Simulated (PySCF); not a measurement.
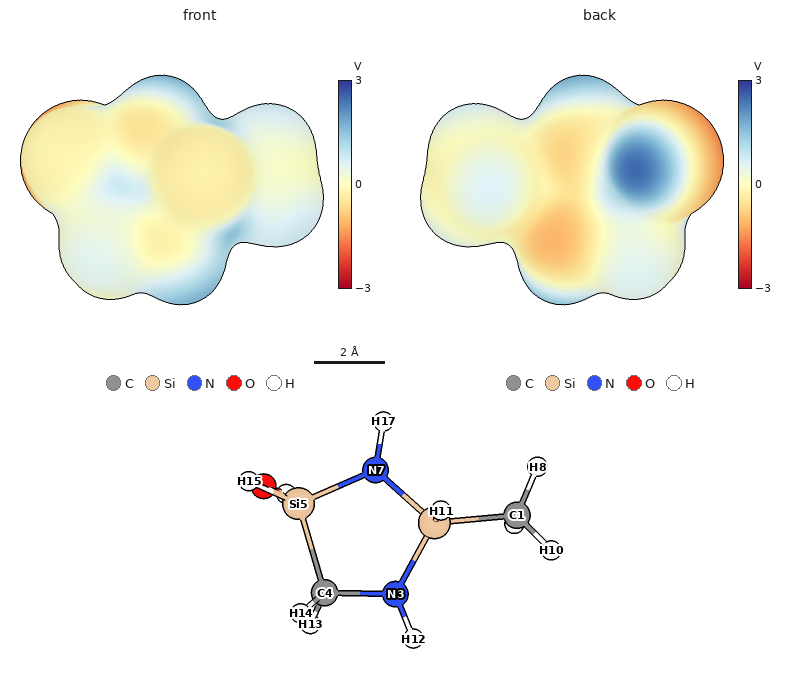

C2H10N2OSi2. The molecular electrostatic potential painted on the density surface at 0.002 e/bohr³, seen from the front and from behind; red is negative and blue positive. The bare structure is drawn below in the same view.

Geometry: GFN2-xTB.

Computed with PySCF, PBE0/def2-SVPD, SCF density, gas phase.

Input file:

```
{"job": {"kind": "uv", "xc": "PBE0", "basis": "def2-SVPD", "nstates": 8, "ntriplets": 3}, "charge": 0, "multiplicity": 1}
C      2.109678     1.592486     0.164315
Si     0.895265     0.264975     0.743452
N      0.786162    -1.019929    -0.383037
C     -0.504509    -1.656240    -0.568865
Si    -1.847119    -0.456760     0.062169
O     -2.912213     0.079011    -1.045270
N     -0.766704     0.755920     0.630617
H      2.047181     2.468368     0.800157
H      1.925936     1.905039    -0.857766
H      3.126817     1.221840     0.222999
H      1.193112    -0.121032     2.139525
H      1.568060    -1.623262    -0.581692
H     -0.632886    -1.905350    -1.627501
H     -0.552497    -2.604081    -0.020306
H     -2.740786    -1.038535     1.054924
H     -2.609846     0.553872    -1.816199
H     -1.092649     1.595710     1.072570
```

Command:

```sh
OMP_NUM_THREADS=1 python probes_run.py task.json out
```

**Where is the surface potential most negative and most positive?**

The most negative region (about −1.5 V) lies over O6, the most positive (about +2.3 V) over H16. O6 is a likely acceptor of a hydrogen bond.

Run time: the TDDFT PBE0/def2-SVPD run behind this (17 atoms in its input) took 64 s of wall time on one thread of Arm Neoverse V1, with a peak memory of 0.88 GiB. The host was shared with other jobs.
